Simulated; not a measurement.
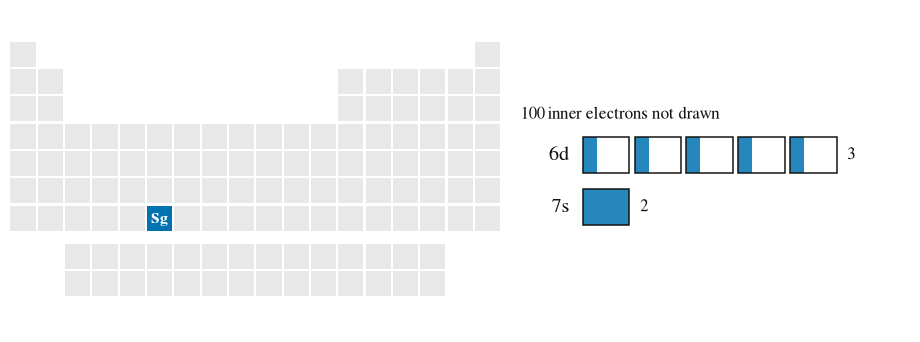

Figure 1. Left, the place of seaborgium in the periodic table; right, the outer shells as the input fills them: a box for each of the 2l + 1 orbitals, shaded by the share of the shell that is filled, with the electron count at the right.

## Sg⁺: atomic calculation

System: Sg⁺ (Z = 106, 105 electrons) in the configuration [Rn] 5f14 6d3 7s2 (6d3/2: 3).
Method: Dirac Kohn-Sham, PBEsol, spin-unpolarised, spherical densities, point nucleus (the in-house radial solver).

Outcome:

```tsv
quantity	value
outcome	converged
total energy	−40818.6402 hartree
kinetic energy	55830.1216 hartree
electron–nucleus energy	−110809.4947 hartree
Hartree energy	14781.3379 hartree
exchange–correlation energy	−620.604970 hartree
radius at density 0.001 e/bohr³	4.42 bohr
SCF iterations	22
hardware	1 thread of Arm Neoverse V2, 108 GiB of memory available, shared host
```

What is odd here:

A numerical setting was moved from its usual value: mixing history nhist = 2. The program ran to the end, and its total energy equals that of the same run with the usual input (−40818.64017 hartree) within 10⁻⁵ hartree, so the oddity leaves no trace in it.

Input:
```
Z 106
configuration [Rn] 5f14 6d3 7s2
relativity Dirac
functional pbe_sol,pbe_sol
spin unpolarised
j_filling energy
nucleus point
c 137.035999084
history 2
max_iterations 54
```

Energies in input and log are in hartree, lengths in bohr.

Launched within a batch (the task file carries these settings):
```bash
python <driver script> task.json out
```

The program's output:
```
1s1/2   1   2.0000       -6096.61326124
2s1/2   1   2.0000       -1206.63548743
2p1/2   1   2.0000       -1167.26697243
2p3/2   1   4.0000        -873.55641232
3s1/2   1   2.0000        -318.01876512
3p1/2   1   2.0000        -300.42666362
3p3/2   1   4.0000        -230.27938979
3d3/2   1   4.0000        -204.63521510
3d5/2   1   6.0000        -191.89635855
4s1/2   1   2.0000         -87.90961701
4p1/2   1   2.0000         -79.73255945
4p3/2   1   4.0000         -60.19520705
4d3/2   1   4.0000         -47.94355727
4d5/2   1   6.0000         -44.62747794
4f5/2   1   6.0000         -28.49211311
4f7/2   1   8.0000         -27.54049690
5s1/2   1   2.0000         -21.54943945
5p1/2   1   2.0000         -18.07471699
5p3/2   1   4.0000         -12.73737895
5d3/2   1   4.0000          -7.81857529
5d5/2   1   6.0000          -7.04676467
5f5/2   1   6.0000          -1.45400813
5f7/2   1   8.0000          -1.31812144
6s1/2   1   2.0000          -3.63698679
6p1/2   1   2.0000          -2.52154174
6p3/2   1   4.0000          -1.59408424
6d3/2   1   3.0000          -0.45663781
6d5/2   1   0.0000          -0.39930343
7s1/2   1   2.0000          -0.51631871
Etot -40818.64017237178
Ekin 55830.12155007028
Encl -110809.49465552406
Eh 14781.337903174976
Exc -620.6049700929822
err 1.3292512568370449e-08
it 22
```

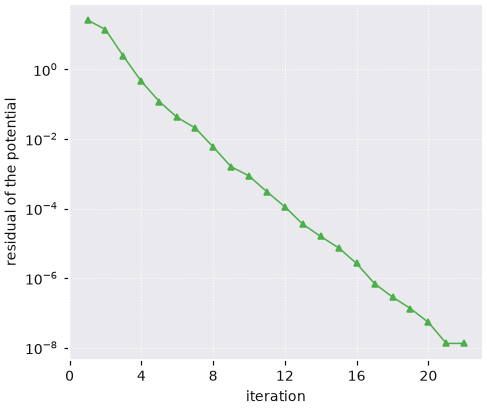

Figure 2. Convergence: residual of the potential against the iteration. The residual falls almost steadily, with no more than small rises or pauses. It goes from 26 to 1.3×10⁻⁸ in 22 steps.

Run times: of two timed runs behind this, the shorter took 0.23 s of wall time and the longer 0.28 s, on one thread of Arm Neoverse V2. The machines were shared with other jobs.
